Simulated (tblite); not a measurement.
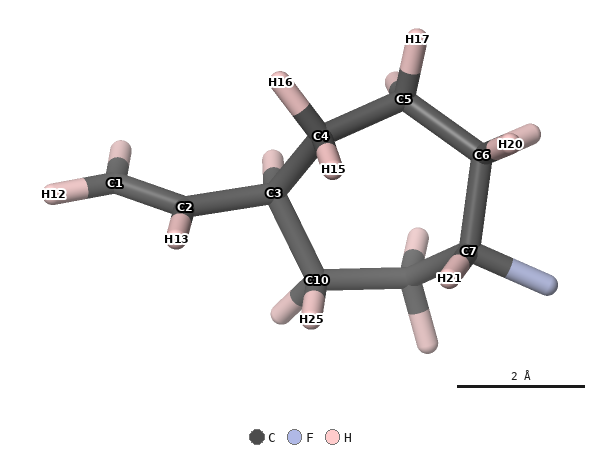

The starting structure (stick view, seen at a tilt; atoms are numbered from 1 in the order of the input). Bond lengths as drawn: C–C 1.34 to 1.54 Å, C–F 1.36 Å and C–H 1.07 to 1.11 Å.

C₉H₁₅F: geometry relaxation (part 1 of 2)

C₉H₁₅F, computed with GFN2-xTB geometry optimisation, gas phase (tblite 0.8.0).

Input:
```
{"job": {"xc": "GFN2-xTB", "basis": "xTB", "kind": "relax"}, "charge": 0, "multiplicity": 1}
C      3.441000    -0.131500    -0.963600
C      2.460200     0.047700    -0.062100
C      0.994100    -0.023000    -0.362000
C      0.350100    -1.166800     0.421400
C     -1.037200    -1.557700    -0.074400
C     -2.199300    -0.746800     0.485200
C     -1.947300     0.733600     0.757200
F     -3.170500     1.331700     0.841700
C     -1.137600     1.458600    -0.302200
C      0.361500     1.356000    -0.078300
H      3.205000    -0.328800    -2.007900
H      4.475000    -0.076200    -0.676400
H      2.743100     0.240400     0.990900
H      0.865900    -0.231000    -1.439400
H      0.319300    -0.941700     1.505600
H      0.986700    -2.060600     0.331700
H     -1.219900    -2.607700     0.161600
H     -1.057300    -1.503100    -1.177200
H     -3.057000    -0.848200    -0.177600
H     -2.514400    -1.204500     1.436600
H     -1.488400     0.865700     1.749800
H     -1.416900     1.121200    -1.306600
H     -1.410000     2.531800    -0.252900
H      0.842800     2.087800    -0.738800
H      0.600000     1.677100     0.946900
```

The first line tells a small driver script what to run in tblite; the rest is the geometry in Å.

Run as:
```bash
OMP_NUM_THREADS=1 python <driver script> task.json out
```

What the program printed:
```
step      E/eV     max force
  0    -860.91721    1.463
  1    -860.97036    1.109
  2    -860.98614    0.377
  3    -860.99332    0.231
  4    -860.99960    0.143
  5    -861.00185    0.105
  6    -861.00441    0.109
  7    -861.00607    0.093
  8    -861.00752    0.073
  9    -861.00851    0.062
 10    -861.00932    0.061
 11    -861.01001    0.061
 12    -861.01070    0.058
 13    -861.01143    0.053
 14    -861.01211    0.050
 15    -861.01261    0.046
 16    -861.01295    0.037
 17    -861.01295    0.037
 18    -861.01311    0.032
 19    -861.01353    0.032
 20    -861.01365    0.031
 21    -861.01394    0.036
 22    -861.01414    0.037
 23    -861.01436    0.028
 24    -861.01454    0.031
 25    -861.01470    0.022
 26    -861.01483    0.030
 27    -861.01495    0.029
 28    -861.01506    0.023
 29    -861.01517    0.024
 30    -861.01528    0.025
 31    -861.01541    0.035
 32    -861.01556    0.035
 33    -861.01571    0.023
 34    -861.01580    0.015
 35    -861.01584    0.014
 36    -861.01587    0.014
 37    -861.01592    0.014
 38    -861.01596    0.015
 39    -861.01599    0.013
 40    -861.01601    0.009
 41    -861.01603    0.009
 42    -861.01606    0.012
 43    -861.01609    0.014
 44    -861.01613    0.015
 45    -861.01617    0.014
 46    -861.01621    0.013
 47    -861.01626    0.017
 48    -861.01632    0.018
 49    -861.01639    0.019
 50    -861.01647    0.018
 51    -861.01654    0.017
 52    -861.01660    0.016
 53    -861.01665    0.015
 54    -861.01669    0.014
 55    -861.01673    0.013
 56    -861.01676    0.013
 57    -861.01679    0.010
 58    -861.01682    0.011
 59    -861.01684    0.012
 60    -861.01688    0.016
 61    -861.01692    0.014
 62    -861.01696    0.011
 63    -861.01698    0.011
 64    -861.01701    0.010
 65    -861.01703    0.011
 66    -861.01706    0.009
 67    -861.01707    0.009
 68    -861.01709    0.008
 69    -861.01710    0.010
 70    -861.01712    0.009
 71    -861.01713    0.006
 72    -861.01714    0.006
 73    -861.01714    0.005
 74    -861.01715    0.004
 75    -861.01715    0.004
```

Trajectory as extended XYZ (Å, eV, eV/Å), 12 frames, from step=0 to step=75:
```
25
Properties=species:S:1:pos:R:3:forces:R:3 step=0 energy=-860.91721
C     3.4410   -0.1315   -0.9636   -1.2920   0.1630   0.6660
C     2.4602    0.0477   -0.0621    1.2970  -0.1550  -0.2470
C     0.9941   -0.0230   -0.3620   -0.1390   0.2960  -0.2660
C     0.3501   -1.1668    0.4214    0.1260  -0.3530   0.6740
C    -1.0372   -1.5577   -0.0744   -0.0550  -0.0050  -0.6750
C    -2.1993   -0.7468    0.4852   -0.1970  -0.4400   0.6130
C    -1.9473    0.7336    0.7572    0.4630  -0.3920  -0.0380
F    -3.1705    1.3317    0.8417   -0.7440   0.3910   0.1400
C    -1.1376    1.4586   -0.3022   -0.0590   0.4810  -0.2550
C     0.3615    1.3560   -0.0783    0.4220   0.1490   0.0440
H     3.2050   -0.3288   -2.0079    0.1790   0.0640   0.3570
H     4.4750   -0.0762   -0.6764    0.0230  -0.0170  -0.1040
H     2.7431    0.2404    0.9909   -0.3130  -0.1070  -0.6910
H     0.8659   -0.2310   -1.4394    0.0540   0.0070   0.2530
H     0.3193   -0.9417    1.5056   -0.0390   0.0700  -0.4670
H     0.9867   -2.0606    0.3317    0.0150   0.2580  -0.1080
H    -1.2199   -2.6077    0.1616   -0.0060   0.0020   0.0960
H    -1.0573   -1.5031   -1.1772    0.1330   0.0880   0.2990
H    -3.0570   -0.8482   -0.1776   -0.0360   0.1570  -0.1770
H    -2.5144   -1.2045    1.4366    0.0680   0.1370  -0.1110
H    -1.4884    0.8657    1.7498    0.0370   0.0560  -0.1010
H    -1.4169    1.1212   -1.3066    0.0690  -0.0980   0.1620
H    -1.4100    2.5318   -0.2529    0.0490  -0.4030   0.0560
H     0.8428    2.0878   -0.7388    0.0400  -0.1370   0.0150
H     0.6000    1.6771    0.9469   -0.0960  -0.2130  -0.1360
25
Properties=species:S:1:pos:R:3:forces:R:3 step=6 energy=-861.00441
C     3.4217   -0.1272   -0.9515    0.0340  -0.0210  -0.0560
C     2.4621    0.0403   -0.0633   -0.0010   0.0240   0.0640
C     0.9912   -0.0171   -0.3620    0.0030   0.0060  -0.0400
C     0.3510   -1.1697    0.4276   -0.0230   0.0080   0.0250
C    -1.0381   -1.5601   -0.0836   -0.0140   0.0140   0.0110
C    -2.2079   -0.7608    0.5002    0.0120   0.0040  -0.0020
C    -1.9476    0.7244    0.7542    0.0650  -0.0200   0.0070
F    -3.1904    1.3424    0.8539    0.0180  -0.0060   0.0020
C    -1.1330    1.4583   -0.3066   -0.0080  -0.0020  -0.0290
C     0.3753    1.3604   -0.0817   -0.0350  -0.0060   0.0120
H     3.2112   -0.3250   -1.9885   -0.0410  -0.0090  -0.0570
H     4.4648   -0.0786   -0.6889   -0.0040   0.0090   0.0330
H     2.7212    0.2377    0.9678   -0.0490   0.0060   0.0700
H     0.8706   -0.2336   -1.4263   -0.0280  -0.0270  -0.1020
H     0.3100   -0.9258    1.4898   -0.0110   0.0320   0.0140
H     1.0032   -2.0419    0.3196    0.0150   0.0570   0.0020
H    -1.2189   -2.6095    0.1633    0.0150   0.0210  -0.0450
H    -1.0408   -1.4859   -1.1736    0.0020   0.0350   0.0290
H    -3.0558   -0.8313   -0.1861    0.0010  -0.0030   0.0330
H    -2.5160   -1.2064    1.4500   -0.0140   0.0060  -0.0490
H    -1.4840    0.8743    1.7368    0.0270   0.0210   0.0430
H    -1.4065    1.1054   -1.3013    0.0310  -0.0510  -0.0170
H    -1.4133    2.5140   -0.2447   -0.0170  -0.0270  -0.0130
H     0.8629    2.0834   -0.7434    0.0060  -0.0460   0.0620
H     0.5961    1.6564    0.9473    0.0150  -0.0270   0.0030
25
Properties=species:S:1:pos:R:3:forces:R:3 step=13 energy=-861.01143
C     3.4166   -0.1283   -0.9510    0.0140   0.0030  -0.0210
C     2.4565    0.0415   -0.0641   -0.0120  -0.0090   0.0300
C     0.9901   -0.0182   -0.3731   -0.0490   0.0120   0.0060
C     0.3507   -1.1599    0.4287   -0.0230  -0.0400   0.0110
C    -1.0355   -1.5542   -0.0842   -0.0310   0.0050  -0.0170
C    -2.2050   -0.7605    0.5038   -0.0130   0.0020   0.0220
C    -1.9374    0.7224    0.7599   -0.0030  -0.0100  -0.0050
F    -3.1799    1.3412    0.8603    0.0050   0.0180   0.0210
C    -1.1294    1.4489   -0.3113   -0.0250  -0.0020   0.0010
C     0.3763    1.3540   -0.0810   -0.0220   0.0480   0.0040
H     3.1990   -0.3243   -1.9874    0.0020  -0.0060  -0.0380
H     4.4576   -0.0778   -0.6855    0.0430  -0.0010   0.0100
H     2.6966    0.2360    0.9726    0.0180   0.0060   0.0210
H     0.8650   -0.2386   -1.4387    0.0030   0.0040  -0.0050
H     0.3063   -0.9051    1.4888    0.0020   0.0220  -0.0170
H     1.0104   -2.0247    0.3267    0.0020  -0.0380   0.0300
H    -1.2138   -2.6071    0.1453    0.0120   0.0040  -0.0120
H    -1.0388   -1.4640   -1.1720    0.0030   0.0150  -0.0090
H    -3.0554   -0.8252   -0.1798    0.0170   0.0100  -0.0090
H    -2.5225   -1.2098    1.4473    0.0270  -0.0070   0.0160
H    -1.4706    0.8803    1.7422    0.0000  -0.0200  -0.0290
H    -1.3934    1.0802   -1.3036    0.0000  -0.0240   0.0170
H    -1.4226    2.5015   -0.2591    0.0230  -0.0190  -0.0360
H     0.8720    2.0808   -0.7276    0.0090   0.0390  -0.0120
H     0.5964    1.6352    0.9518   -0.0030  -0.0110   0.0220
25
Properties=species:S:1:pos:R:3:forces:R:3 step=20 energy=-861.01365
C     3.4161   -0.1281   -0.9516    0.0160  -0.0010  -0.0090
C     2.4563    0.0404   -0.0637   -0.0240   0.0000   0.0100
C     0.9895   -0.0177   -0.3747   -0.0260   0.0040   0.0100
C     0.3487   -1.1591    0.4287   -0.0030  -0.0070   0.0090
C    -1.0370   -1.5522   -0.0869   -0.0050   0.0120  -0.0120
C    -2.2054   -0.7608    0.5059   -0.0040   0.0130   0.0080
C    -1.9359    0.7221    0.7611   -0.0010   0.0000   0.0040
F    -3.1759    1.3454    0.8688    0.0130  -0.0020   0.0120
C    -1.1299    1.4451   -0.3142   -0.0110  -0.0120   0.0060
C     0.3756    1.3552   -0.0796   -0.0090   0.0100   0.0020
H     3.1988   -0.3238   -1.9891    0.0060   0.0010  -0.0030
H     4.4574   -0.0785   -0.6848    0.0280  -0.0020  -0.0010
H     2.6947    0.2354    0.9745    0.0180  -0.0050  -0.0170
H     0.8632   -0.2370   -1.4409    0.0160   0.0080   0.0160
H     0.3033   -0.8954    1.4863   -0.0130   0.0050  -0.0020
H     1.0076   -2.0265    0.3372   -0.0030  -0.0070   0.0060
H    -1.2129   -2.6070    0.1349   -0.0040   0.0070  -0.0080
H    -1.0395   -1.4534   -1.1738    0.0000   0.0040  -0.0140
H    -3.0549   -0.8226   -0.1786   -0.0070  -0.0070   0.0090
H    -2.5175   -1.2122    1.4503    0.0080   0.0020   0.0000
H    -1.4639    0.8767    1.7409    0.0030  -0.0050  -0.0140
H    -1.3907    1.0642   -1.3025    0.0030  -0.0070   0.0080
H    -1.4241    2.4977   -0.2741    0.0030  -0.0220  -0.0220
H     0.8720    2.0872   -0.7208    0.0040   0.0090  -0.0050
H     0.5934    1.6292    0.9559   -0.0130   0.0010   0.0060
25
Properties=species:S:1:pos:R:3:forces:R:3 step=27 energy=-861.01495
C     3.4208   -0.1284   -0.9528   -0.0120   0.0000   0.0030
C     2.4606    0.0397   -0.0641    0.0030   0.0000   0.0080
C     0.9918   -0.0158   -0.3693   -0.0140   0.0000  -0.0090
C     0.3448   -1.1578    0.4300    0.0030   0.0030  -0.0010
C    -1.0398   -1.5475   -0.0933   -0.0010   0.0050   0.0050
C    -2.2075   -0.7602    0.5064   -0.0010   0.0110   0.0110
C    -1.9360    0.7218    0.7623    0.0050   0.0030   0.0000
F    -3.1728    1.3486    0.8807    0.0150  -0.0040  -0.0030
C    -1.1317    1.4397   -0.3175   -0.0070  -0.0030  -0.0010
C     0.3739    1.3566   -0.0771   -0.0070   0.0000  -0.0040
H     3.2064   -0.3222   -1.9907   -0.0120  -0.0030  -0.0200
H     4.4626   -0.0805   -0.6862    0.0110   0.0010   0.0080
H     2.7078    0.2328    0.9713   -0.0040   0.0030   0.0290
H     0.8686   -0.2324   -1.4357   -0.0050  -0.0070  -0.0110
H     0.2911   -0.8937    1.4872    0.0020   0.0010  -0.0060
H     1.0015   -2.0275    0.3432    0.0020   0.0060   0.0030
H    -1.2183   -2.6023    0.1251    0.0080  -0.0090  -0.0150
H    -1.0402   -1.4460   -1.1804   -0.0060   0.0180   0.0070
H    -3.0624   -0.8256   -0.1709   -0.0010   0.0060   0.0050
H    -2.5099   -1.2123    1.4535    0.0010  -0.0090  -0.0010
H    -1.4566    0.8729    1.7388   -0.0010   0.0000  -0.0080
H    -1.3899    1.0499   -1.3028    0.0100  -0.0130   0.0000
H    -1.4285    2.4914   -0.2897   -0.0040  -0.0080  -0.0040
H     0.8697    2.0893   -0.7183    0.0060   0.0040   0.0070
H     0.5832    1.6336    0.9595    0.0090  -0.0030  -0.0050
```

The GFN2-xTB geometry optimisation behind this (25 atoms in its input) needed 0.65 s of wall time on one thread of AMD EPYC 7B13. The host was shared with other jobs.
